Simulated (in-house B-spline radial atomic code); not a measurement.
**Ni²⁵⁺: excited configurations in jj coupling**

Aim: the energies of several excited configurations of Ni²⁵⁺ above a reference configuration, each from its own self-consistent run.

Program: in-house B-spline radial atomic code version 1. Level of theory: Dirac-Hartree-Fock, average of configuration, Fermi nucleus, basis-set limit. These are calculated values, not measurements, unless marked.

### 1 Starting point

- element: nickel (Z = 28)
- charge: +25
- electrons: 3
- configuration: 1s2 2s1
- Hamiltonian: Dirac-Coulomb
- nucleus: Fermi, rms radius 3.776 fm

Settings, as recorded:

```ini
Z = 28
electrons = 3.0
configuration = 1s2 2s1
hamiltonian = dirac
method = hf
spin_polarised = False
nucleus = fermi
rms_radius = 3.7757
mass_number = 58
atomic_mass = 57.93534165
speed_of_light = 137.035999084
```

This reference run was done before. Its total energy is -862.904995 hartree, and its levels are (the highest eight at most):

```csv
orbital,occupation,energy (eV),<r> (bohr)
1s1/2,2,-10154.0,0.05359
2s1/2,1,-2400.42,0.2211
```

### 2 Configuration 1s2 3d-1

In configurations, a minus sign after the shell means j = l − 1/2 and a plus sign j = l + 1/2; the count of electrons follows.

The settings differ from step 1 so:

```diff
@@ -2,3 +2,3 @@
 electrons = 3.0
-configuration = 1s2 2s1
+configuration = 1s2 3d-1
 hamiltonian = dirac
```

Main fields of the result record, rounded:

```text
{
  "status": "converged",
  "iterations": 6,
  "energy [hartree]": {"total": -812.369127788, "kinetic": 829.100452583, "nuclear": -1664.8223265, "coulomb": 40.9030964776, "exact_exchange": -17.5503503472},
  "breit [hartree]": {"gaunt": 0.2865923, "retardation": -8.18457e-05, "frequency_dependence": 1.221934e-05},
  "qed [hartree]": {"self_energy": 0.3950025, "uehling": -0.03539954, "wichmann_kroll": 0.0002489992},
  "recoil [hartree]": 0.007692185,
  "total_with_corrections [hartree]": -811.71506102,
  "orbitals [hartree, bohr; first row names the columns]": [
    ["name", "occ", "eps", "<r>"],
    ["1s1/2", 2.0, -375.66943, 0.053552],
    ["3d3/2", 1.0, -37.677513, 0.40175]
  ],
  "sum_r [bohr^k]": {"-1": 59.45813, "1": 0.5088519, "2": 0.1922995},
  "energy_minus_base [hartree]": 50.5358668,
  "energy_minus_base_with_corrections [hartree]": 50.4877645
}
```

It took 0.15 s on 1 thread, shared host.

energy_minus_base is the energy less that of the reference run.

### 3 1s2 6d-1

The settings differ from step 2 so:

```diff
@@ -2,3 +2,3 @@
 electrons = 3.0
-configuration = 1s2 3d-1
+configuration = 1s2 6d-1
 hamiltonian = dirac
```

From the record:

```text
{
  "status": "converged",
  "iterations": 6,
  "energy [hartree]": {"total": -784.103384326, "kinetic": 800.64982038, "nuclear": -1603.74899088, "coulomb": 36.5425382284, "exact_exchange": -17.5467520504},
  "breit [hartree]": {"gaunt": 0.286114, "retardation": -1.572408e-05, "frequency_dependence": 2.405039e-06},
  "qed [hartree]": {"self_energy": 0.3950785, "uehling": -0.03540064, "wichmann_kroll": 0.0002490067},
  "recoil [hartree]": 0.007424542,
  "total_with_corrections [hartree]": -783.449932263,
  "orbitals [hartree, bohr; first row names the columns]": [
    ["name", "occ", "eps", "<r>"],
    ["1s1/2", 2.0, -377.84792, 0.05355],
    ["6d3/2", 1.0, -9.4117678, 1.956]
  ],
  "sum_r [bohr^k]": {"-1": 57.27694, "1": 2.063074, "2": 4.324416},
  "energy_minus_base [hartree]": 78.8016103,
  "energy_minus_base_with_corrections [hartree]": 78.7528932
}
```

It took 0.22 s on 1 thread, shared host.

### 4 Run with 1s2 3s1

The settings differ from step 3 so:

```diff
@@ -2,3 +2,3 @@
 electrons = 3.0
-configuration = 1s2 6d-1
+configuration = 1s2 3s1
 hamiltonian = dirac
```

From the record:

```text
{
  "status": "converged",
  "iterations": 6,
  "energy [hartree]": {"total": -813.365576196, "kinetic": 830.650601039, "nuclear": -1666.75657535, "coulomb": 40.4362757633, "exact_exchange": -17.69587765},
  "breit [hartree]": {"gaunt": 0.2942517, "retardation": -0.001021435, "frequency_dependence": 2.289312e-05},
  "qed [hartree]": {"self_energy": 0.4024042, "uehling": -0.03599475, "wichmann_kroll": 0.0002531703},
  "recoil [hartree]": 0.00770162,
  "total_with_corrections [hartree]": -812.6979588,
  "orbitals [hartree, bohr; first row names the columns]": [
    ["name", "occ", "eps", "<r>"],
    ["1s1/2", 2.0, -375.9756, 0.053559],
    ["3s1/2", 1.0, -38.673977, 0.50401]
  ],
  "sum_r [bohr^k]": {"-1": 59.52721, "1": 0.6111318, "2": 0.2964726},
  "energy_minus_base [hartree]": 49.5394184,
  "energy_minus_base_with_corrections [hartree]": 49.5048667
}
```

It took 0.14 s on 1 thread, shared host.

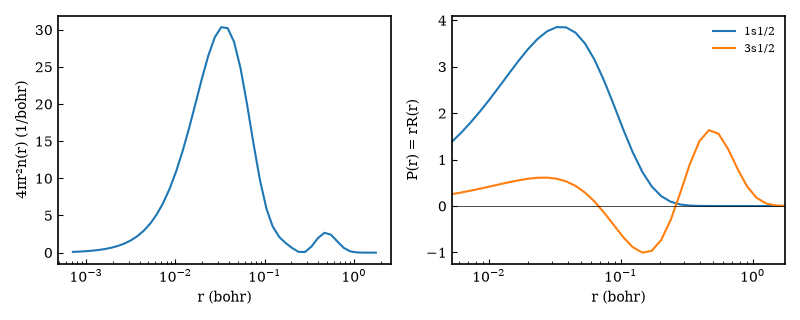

Radial density (left) and the radial functions of 1s1/2, 3s1/2 (right).

Clear maxima of the radial density (full grid of the record): 0.033, 0.47 bohr.

### 5 1s2 4d+1

The settings differ from step 4 so:

```diff
@@ -2,3 +2,3 @@
 electrons = 3.0
-configuration = 1s2 3s1
+configuration = 1s2 4d+1
 hamiltonian = dirac
```

From the record:

```text
{
  "status": "converged",
  "iterations": 6,
  "energy [hartree]": {"total": -795.849109494, "kinetic": 812.408374043, "nuclear": -1629.05875945, "coulomb": 38.349651938, "exact_exchange": -17.5483760215},
  "breit [hartree]": {"gaunt": 0.2861324, "retardation": -4.613926e-05, "frequency_dependence": 4.003309e-06},
  "qed [hartree]": {"self_energy": 0.3951341, "uehling": -0.03540018, "wichmann_kroll": 0.0002490036},
  "recoil [hartree]": 0.00753576,
  "total_with_corrections [hartree]": -795.195500554,
  "orbitals [hartree, bohr; first row names the columns]": [
    ["name", "occ", "eps", "<r>"],
    ["1s1/2", 2.0, -376.94517, 0.053551],
    ["4d5/2", 1.0, -21.157493, 0.8059]
  ],
  "sum_r [bohr^k]": {"-1": 58.18086, "1": 0.9130051, "2": 0.7502123},
  "energy_minus_base [hartree]": 67.0558851,
  "energy_minus_base_with_corrections [hartree]": 67.0073249
}
```

It took 0.15 s on 1 thread, shared host.

### 6 Configuration 1s2 3p-1

The settings differ from step 5 so:

```diff
@@ -2,3 +2,3 @@
 electrons = 3.0
-configuration = 1s2 4d+1
+configuration = 1s2 3p-1
 hamiltonian = dirac
```

From the record:

```text
{
  "status": "converged",
  "iterations": 6,
  "energy [hartree]": {"total": -812.823934563, "kinetic": 830.061432907, "nuclear": -1666.12500724, "coulomb": 40.8920427562, "exact_exchange": -17.6524029816},
  "breit [hartree]": {"gaunt": 0.3026681, "retardation": -0.002663289, "frequency_dependence": 6.546639e-06},
  "qed [hartree]": {"self_energy": 0.3948125, "uehling": -0.03538957, "wichmann_kroll": 0.0002489379},
  "recoil [hartree]": 0.007572894,
  "total_with_corrections [hartree]": -812.156678463,
  "orbitals [hartree, bohr; first row names the columns]": [
    ["name", "occ", "eps", "<r>"],
    ["1s1/2", 2.0, -375.72594, 0.053571],
    ["3p1/2", 1.0, -38.132407, 0.47241]
  ],
  "sum_r [bohr^k]": {"-1": 59.50465, "1": 0.5795538, "2": 0.2651829},
  "energy_minus_base [hartree]": 50.0810601,
  "energy_minus_base_with_corrections [hartree]": 50.046147
}
```

Wall time 0.14 s (1 thread, shared host).

### 7 Energies above the reference

| net move | configuration | energy above the reference (eV) | with Breit, QED, recoil (eV) | largest <r> (bohr) |
| --- | --- | --- | --- | --- |
| 2s → 3s | 1s2 3s1 | 1348.04 | 1347.10 | 0.504 |
| 2s → 3p1/2 | 1s2 3p-1 | 1362.78 | 1361.83 | 0.472 |
| 2s → 3d3/2 | 1s2 3d-1 | 1375.15 | 1373.84 | 0.402 |
| 2s → 4d5/2 | 1s2 4d+1 | 1824.68 | 1823.36 | 0.806 |
| 2s → 6d3/2 | 1s2 6d-1 | 2144.30 | 2142.98 | 1.96 |

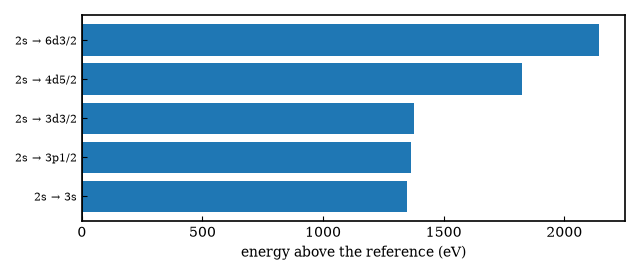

Energy of each configuration above the reference.

**Reading.** At the bottom stands 2s → 3s (1348.04 eV), at the top 2s → 6d3/2 (2144.30 eV). These are averages over configurations, without correlation, not spectroscopic levels.
